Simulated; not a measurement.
Single-point calculation of Al$_{3}$FeCo$_{2}$

System: Al$_{3}$FeCo$_{2}$ (P-3m1, 6 atoms in the cell).
Method: DFT, PBE, plane waves, PAW, no spin polarisation.

The structure was made by a generator, so it may or may not be a known phase. Figures and captions count atoms from 1; the log counts them from 0 in places.

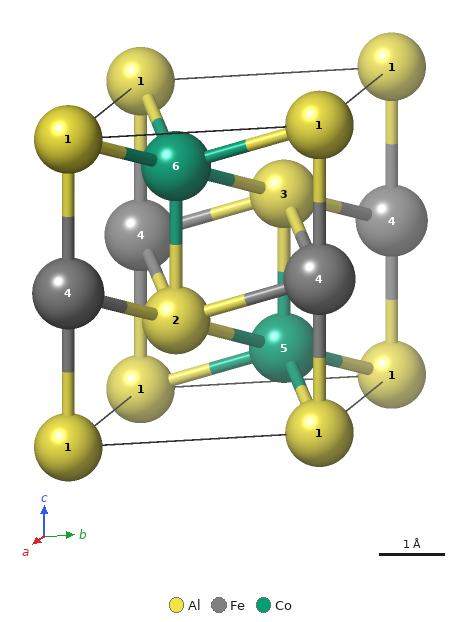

The input geometry (ball-and-stick view of the cell of the calculation, seen slightly off an axis; atoms are numbered from 1 in the order of the input). An atom can appear more than once, as a periodic image. Near neighbours in the periodic cell (some may lie outside the picture): Al has 6 Co at 2.47 Å and 2 Fe at 2.47 Å; Al has 5 Co at 2.47 to 2.48 Å and 3 Fe at 2.47 Å; Fe has 8 Al at 2.47 Å; Co has 8 Al at 2.47 to 2.48 Å.

### Input file
```yaml
crystal:
  lattice:
    - [4.0391057819, 0.0, 0.0]
    - [-2.0195528909, 3.4979682157, 0.0]
    - [0.0, 0.0, 4.943972]
  atoms:
    - { symbol: Al, position: [0.0, 0.0, 0.0] }
    - { symbol: Al, position: [0.6666666667, 0.3333333333, 0.334357] }
    - { symbol: Al, position: [0.3333333333, 0.6666666667, 0.665643] }
    - { symbol: Fe, position: [0.0, 0.0, 0.5] }
    - { symbol: Co, position: [0.3333333333, 0.6666666667, 0.165433] }
    - { symbol: Co, position: [0.6666666667, 0.3333333333, 0.834567] }
basis:
  ecutwfc: 420
  xc_grid: 4
kpoints:
  mp_grid: { grid: [12, 12, 8] }
hamiltonian:
  xc: pbe
scf:
  occupations: { method: fermi_dirac, width: 0.2 }
output:
  forces: true
  eigenvalues: true
  stress: true
accuracy: medium
```

Run as:
```bash
dft run input.yaml --threads 4 --pin off --max-ram 8192MiB --backend cpu --events-out ev --progress --plain --runs-dir out
```

### What the program printed
```
band count auto-derived: 37 (N_el = 59.0; filled up to band 30; 36 by the electrons, moments and atoms)
Engine: dft, aarch64-unknown-linux-gnu
Pseudopotentials: kind: paw
Pseudopotential: Al, paw, valence charge 3, recommended cutoff 420 eV (normal), Al.paw
Pseudopotential: Fe, paw, valence charge 16, recommended cutoff 420 eV (normal), Fe.paw
Pseudopotential: Co, paw, valence charge 17, recommended cutoff 420 eV (normal), Co.paw
Functional definition: PBE
  parameter kappa = 0.804
  parameter beta = 0.06672455060314922
  exchange = pbe_x(kappa = kappa, mu = beta*pi^2/3)
  correlation = pbe_c(beta = beta)
Crystal: 6 atoms, lattice volume = 69.852 Å³
Basis set: ecut = 420 eV, 1385 PW (Γ), exchange–correlation on 108×108×144 points (64 copies of the dense FFT grid, shifted against one another)
Bands: 37, of which v1, the nominal top of the filled ones, is band 30 counted from 1 (29 counted from 0)
Symmetry: 12 space group operations
Space group: P-3m1 (ITA 164), of the structure as read, at distance tolerance 4.1e-5 Å
k-points: 131 of 1152
Non-local potential: Al, projectors of the file, l = 0: 2, l = 1: 2, l = 2: 1
Non-local potential: Fe, projectors of the file, l = 0: 3, l = 1: 2, l = 2: 3, l = 3: 1
Non-local potential: Co, projectors of the file, l = 0: 3, l = 1: 2, l = 2: 3, l = 3: 1
PAW form: soft (Blöchl's): semilocal exchange-correlation on the pseudo side does not see the compensation charge
PAW one-centre angular grid: Al, 110 points (default); XC on 64 Gauss nodes
PAW one-centre angular grid: Fe, 590 points (default); XC on 64 Gauss nodes
PAW one-centre angular grid: Co, 590 points (default); XC on 64 Gauss nodes
Initial density: superposition of atomic densities (neutral atoms: chi_scale 0, normalization atom), corrected by the library's trained network
Initial wavefunctions: pseudopotential atomic-orbital guess
Functional: x = pbe(κ = 0.804, μ = 0.2195149727645171), c = pbe(β = 0.06672455060314922)
SCF iter   1: F=—  HF=-16348.607445 eV  |F-HF|=—  |Δ(HF+E_count)|=         —  Δρ=5.74e-3  dr2=1.61e-2  ethr=1.77e-3  ⟨swp⟩=6.0  Hψ=19279  notcnv=0
preconditioner: auto → Kerker (q_TF=auto, 2.653 Å⁻¹)  [metal: Δε(μ)=0.021 eV  Ē_g=5.964 eV  σ=0.200 eV  W_gap=0.03  n_scr=22 (ndim 8)  ℏωp=26.3 eV  f_vac=0.000  D(μ)=3.31/eV (n_scr^D=22)]
SCF iter   2: F=—  HF=-16348.605620 eV  |F-HF|=—  |Δ(HF+E_count)|=   1.83e-3  Δρ=2.54e-3  dr2=3.74e-3  ethr=2.73e-5  ⟨swp⟩=1.7  Hψ=6035  notcnv=0
SCF iter   3: F=—  HF=-16348.605239 eV  |F-HF|=—  |Δ(HF+E_count)|=   3.81e-4  Δρ=4.77e-4  dr2=5.62e-5  ethr=6.33e-6  ⟨swp⟩=2.1  Hψ=5990  notcnv=0
SCF iter   4: F=—  HF=-16348.605235 eV  |F-HF|=—  |Δ(HF+E_count)|=   3.54e-6  Δρ=1.19e-4  dr2=1.17e-5  ethr=9.52e-8  ⟨swp⟩=2.1  Hψ=7364  notcnv=0
SCF iter   5: F=—  HF=-16348.605235 eV  |F-HF|=—  |Δ(HF+E_count)|=   6.97e-7  Δρ=9.92e-5  dr2=3.56e-6  ethr=1.99e-8  ⟨swp⟩=2.1  Hψ=6701  notcnv=0
SCF iter   6: F=—  HF=-16348.605234 eV  |F-HF|=—  |Δ(HF+E_count)|=   7.21e-7  Δρ=1.43e-5  dr2=1.62e-7  ethr=6.03e-9  ⟨swp⟩=2.6  Hψ=8030  notcnv=0
SCF iter   7: F=-16348.605234 eV  HF=-16348.605234 eV  |F-HF|=2.36e-8  |Δ(HF+E_count)|=   7.13e-8  Δρ=6.57e-6  dr2=2.63e-8  ethr=1.69e-10  ⟨swp⟩=4.5  Hψ=15840  notcnv=0
SCF 1 converged in 7 iterations: F = -16348.605234 eV  dr2 = 2.63e-8
  greatest PAW one-centre occupation: 1.000 electrons in one spin orbital (limit 2), on the Fe atom at site 3 (counted from 0), in its partial waves of l = 1
```

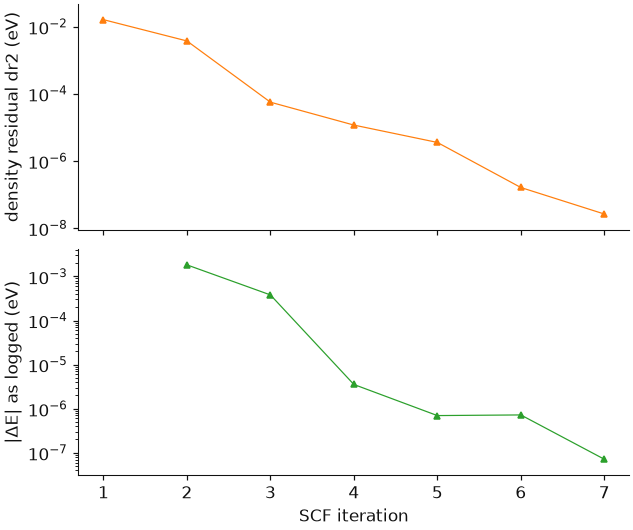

Convergence of the self-consistent field: density residual dr2 and size of the energy change against the SCF iteration. The residual falls at every step.

```
SCF converged after 7 iterations
Free energy (F): -16348.605234 eV
Harris-Foulkes:  -16348.605234 eV  (|F-HF|=2.36e-8)
Internal energy: -16348.107708 eV  (E = F + TS)
E sigma→0 (E₀):  -16348.356471 eV
Entropy (-TS):   -0.497526 eV (-82.921 meV/atom)
Fermi energy:    14.272430 eV
--- Per-component energies (eV) ---
  E_band       = -812.629998
  E_kinetic    = 1349.527806
  E_local      = -10088.312804  (includes V_loc(G=0)·N_el)
  E_nonlocal   = 1158.778876
  E_hartree    = 4360.806150
  E_xc         = -561.748847
  E_vxc        = -657.867315  (∫ρ·V_xc dr)
  E_paw        = -5803.628307  (= ΣΔE_a)
  E_vpaw       = -1296.385365  (= ΣTr[D̂ρ^β])
  E_aug_tail   = 0.000813  (compensation charges beyond the density's cutoff)
  E_ewald      = -6763.531396
  E_smearing   = -0.497526  (= −TS)
  E_closure    = 0.000000  (closes the sum)
  Σ components = -16348.605234   (vs F -16348.605234, Δ=0.00e0)
--- Forces (eV/Å), atoms counted from 1 ---
  atom   1  Al     0.00000000    -0.00000000     0.00000000
  atom   2  Al    -0.00000000    -0.00000000    -0.01762953
  atom   3  Al     0.00000000     0.00000000     0.01762953
  atom   4  Fe     0.00000000     0.00000000     0.00000000
  atom   5  Co     0.00000000     0.00000000     0.07086105
  atom   6  Co    -0.00000000    -0.00000000    -0.07086105
  max |Σ_I F_I| component: 8.67e-19 eV/Å
--- Stress (GPa, compression-positive) ---
        0.852676       0.000000       0.000000
        0.000000       0.852676      -0.000000
        0.000000      -0.000000       0.926538
  P = ⅓ Tr σ = 0.8773 GPa (8.773 kbar)
--- Band table (eV; the first three rows and the last of 131) ---
  k-point 0: bands = ["-80.2825", "-80.2779", "-71.9773", "-43.6008", "-43.6008", "-43.6007", "-43.5835", "-43.5835", "-43.5835", "-38.0917", "-38.0851", "-38.0851", "3.4974", "8.7887", "8.8008", "11.1867", "11.1867", "11.3130", "11.3130", "11.6094", "11.6094", "13.1012", "13.2356", "13.2356", "13.3068", "13.5536", "13.5536", "13.8864", "13.8864", "13.9348", "17.2241", "17.2241", "17.4493", "17.4493", "19.1516", "19.4932", "20.4780"]
  k-point 1: bands = ["-80.2825", "-80.2779", "-71.9773", "-43.6008", "-43.6008", "-43.6007", "-43.5836", "-43.5835", "-43.5835", "-38.0917", "-38.0851", "-38.0851", "3.5963", "7.8131", "9.6128", "10.9838", "10.9838", "11.5111", "11.5111", "11.6315", "11.6315", "12.8858", "13.1102", "13.1102", "13.7169", "13.7327", "13.7327", "13.8901", "13.8901", "14.0649", "17.1901", "17.1901", "17.4978", "17.4978", "19.0382", "19.5141", "20.1366"]
  k-point 2: bands = ["-80.2825", "-80.2779", "-71.9773", "-43.6008", "-43.6008", "-43.6007", "-43.5838", "-43.5835", "-43.5835", "-38.0918", "-38.0851", "-38.0851", "3.8907", "6.8010", "10.1790", "10.7790", "10.7790", "11.6155", "11.6155", "11.7545", "11.7545", "12.8393", "13.0252", "13.0252", "13.6826", "13.7410", "13.7410", "14.1374", "14.1374", "15.0306", "17.1002", "17.1002", "17.6415", "17.6415", "18.7887", "19.4744", "19.4744"]
  k-point 130: bands = ["-80.2801", "-80.2801", "-71.9773", "-43.6041", "-43.6039", "-43.6039", "-43.5810", "-43.5809", "-43.5809", "-38.0917", "-38.0859", "-38.0859", "8.3391", "8.3450", "8.3450", "8.8941", "8.8941", "9.0578", "12.1841", "12.1841", "12.3609", "12.3716", "12.5654", "12.5654", "13.2147", "13.2544", "13.2544", "13.5103", "13.7050", "13.7050", "14.7088", "15.0583", "15.0583", "21.1765", "21.1765", "21.3347", "22.4865"]
```

### Summary

| quantity | value |
| --- | --- |
| outcome | converged |
| space group (tolerance 0.01 Å) | P-3m1 (164) |
| electrons treated | 59 |
| free energy | −16348.6052 eV |
| Fermi energy | 14.272 eV |
| gap on the k-point mesh | none (metallic) |
| pressure | 0.88 GPa |
| largest force (length of the vector) | 0.071 eV/Å |
| hardware | 4 threads of Arm Neoverse V1, 24 GiB of memory available, shared host |
| wall time | 4.6 s (CPU time 18 s) |
| peak memory | 0.61 GiB |

### Remarks

Settings chosen away from the usual ones: basis.xc_grid set to 4; accuracy set to medium; scf.occupations.method set to fermi_dirac (from gaussian); scf.occupations.width set to 0.2 (from 0.1). These settings are looser than, or depart from, a standard set-up, so the numbers are not reference values for this system. The run has no spin polarisation, so a magnetic state may lie lower.
